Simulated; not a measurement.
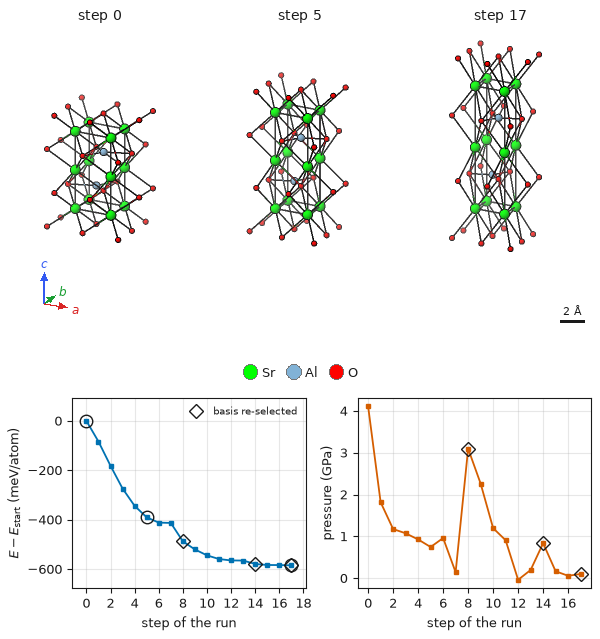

Frames of a relaxation of a crystal of SrAlO (a generated structure, set up in P6_3/mmc) (coarse preliminary run), marked on the history of the run. The picture is a ball-and-stick view of the cell of the calculation, seen slightly off an axis.

These are results of DFT PBE, scalar-relativistic, plane waves, PAW, not measurements. Settings: plane-wave cutoff 420 eV; k-point mesh 6 × 6 × 4; occupations gaussian; smearing width 0.1 eV; no spin polarisation; cell and atoms relaxed; force threshold 0.04 eV/Å; at most 70 steps.

Describe the path.

The atoms keep their places relative to the cell (all moves are under 0.005 Å). The volume changes by +7.2 %, with a = b 4.384 → 3.602 Å (−17.8 %), c 6.773 → 10.748 Å (+58.7 %). Some distances before and after: Sr–Sr 3.387 → 5.374 Å, Al–O 2.531 → 2.080 Å, O–Sr 3.045 → 3.398 Å, Al–Sr 3.045 → 3.398 Å. The space group stays P6_3/mmc (No. 194). After 14 accepted moves (17 points after the start) the energy has fallen by 585 meV per atom. All forces vanish by symmetry, so only the cell relaxes. Pressure: 4.11 GPa at the start and 0.10 GPa at the end. The SCF was repeated 3 times at an unchanged geometry on a basis and grid sized afresh for the cell, which shifted the energy by 74.6 meV per atom at most. Energy changes below include the shifts from bases selected anew. From step 0 to 5: volume +2.2 %, energy −390 meV per atom. From step 5 to 17: volume +4.8 %, energy −194 meV per atom.

| step | E − E(0), meV/atom | pressure, GPa | volume, Å³/atom | note |
| --- | --- | --- | --- | --- |
| 0 | 0.00 | 4.11 | 18.789 |  |
| 1 | -83.57 | 1.82 | 19.509 |  |
| 2 | -181.71 | 1.17 | 19.607 |  |
| 3 | -273.96 | 1.07 | 19.510 |  |
| 4 | -344.13 | 0.93 | 19.377 |  |
| 5 | -390.49 | 0.75 | 19.208 |  |
| 6 | -411.90 | 0.96 | 18.860 |  |
| 7 | -413.20 | 0.14 | 18.995 |  |
| 8 | -487.78 | 3.10 | 18.995 | same geometry, new basis |
| 9 | -520.60 | 2.26 | 19.216 |  |
| 10 | -544.45 | 1.20 | 19.520 |  |
| 11 | -559.42 | 0.91 | 19.578 |  |
| 12 | -565.05 | -0.04 | 19.862 |  |
| 13 | -565.50 | 0.20 | 19.767 |  |
| 14 | -579.40 | 0.84 | 19.767 | same geometry, new basis |
| 15 | -583.43 | 0.17 | 20.064 |  |
| 16 | -583.80 | 0.06 | 20.133 |  |
| 17 | -584.91 | 0.10 | 20.133 | same geometry, new basis |

Run time: the PBE cell relaxation behind this (6 atoms in its input) took 98 s on one thread of Intel Xeon at 2.7 GHz, with a peak memory of 0.41 GiB. The command was `dft run input.yaml --threads 1 --pin off --max-ram 2560MiB --backend cpu --events-out ev --progress --plain --runs-dir out`. The host was shared with other jobs. The program was a development build.
